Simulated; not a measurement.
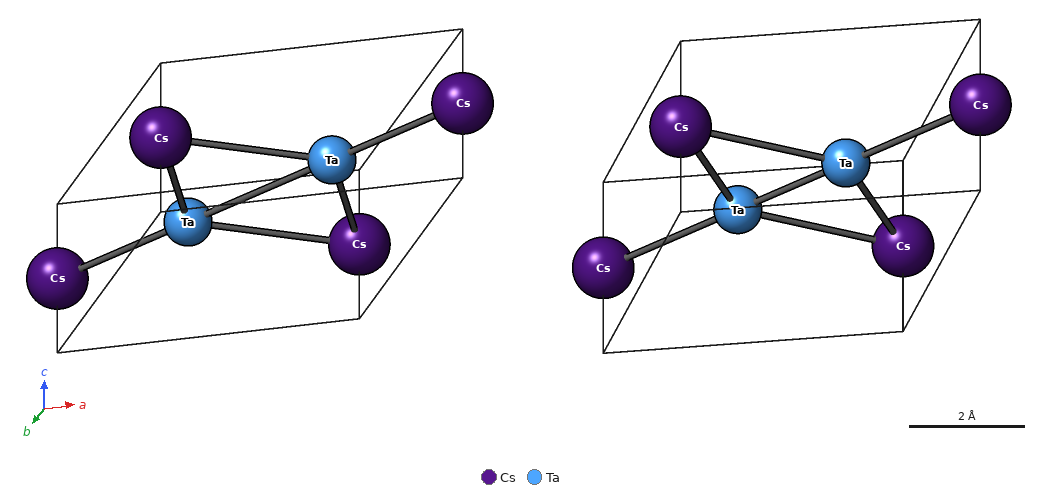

Two geometries of a crystal of CsTa2 (a generated structure, set up in Cmmm) (coarse preliminary run), drawn at one scale. One is the start of a relaxation, the other its converged end. Style: ball-and-stick. Shown: the cell of the calculation, from a free direction.

These are results of DFT PBE, scalar-relativistic, plane waves, PAW, not measurements. (plane-wave cutoff 420 eV; k-point mesh 4 × 4 × 6; occupations gaussian; smearing width 0.1 eV; no spin polarisation; cell and atoms relaxed; force threshold 0.04 eV/Å; at most 70 steps)

### Which of the two is the end point?

The left one is the relaxed one. The largest moves relative to the cell, 0.33 Å, are those of Ta atoms. Cs stays in place. The drawn cell changes as follows: a = b 5.311 → 5.433 Å (+2.3 %), c 3.416 → 2.976 Å (−12.9 %), γ 113.4° → 122.7°; the volume changes by −16.4 %. Near-neighbour distances that change, for instance: Ta–Ta 2.543 → 3.385 Å, Ta–Ta 3.479 → 2.950 Å, Ta–Ta 3.416 → 2.976 Å, Cs–Cs 3.416 → 2.976 Å. Bond angles that change, for instance: Cs–Ta–Cs 132.9° → 114.0°, Cs–Ta–Cs 113.5° → 123.0°, Cs–Ta–Ta 66.5° → 57.0°. The space group stays Cmmm (No. 65). Over 10 accepted moves (11 points after the start) the energy falls by 0.986 eV per cell of the calculation. The largest force component goes from 1.4 to 0.013 eV/Å. Pressure: −4.89 GPa at the start and 0.08 GPa at the end. At 1 point the geometry stayed and the basis and grid were re-selected for the new cell (energy shift of 0.3 meV per cell of the calculation at most each time).

Run time: the PBE cell relaxation behind this (3 atoms in its input) needed 34 s of wall time on one thread of Arm Neoverse V2, with a peak memory of 0.37 GiB. Command: `dft run input.yaml --threads 1 --pin off --max-ram 2560MiB --backend cpu --events-out ev --progress --plain --runs-dir out`. The host was shared, and the program was a development build.
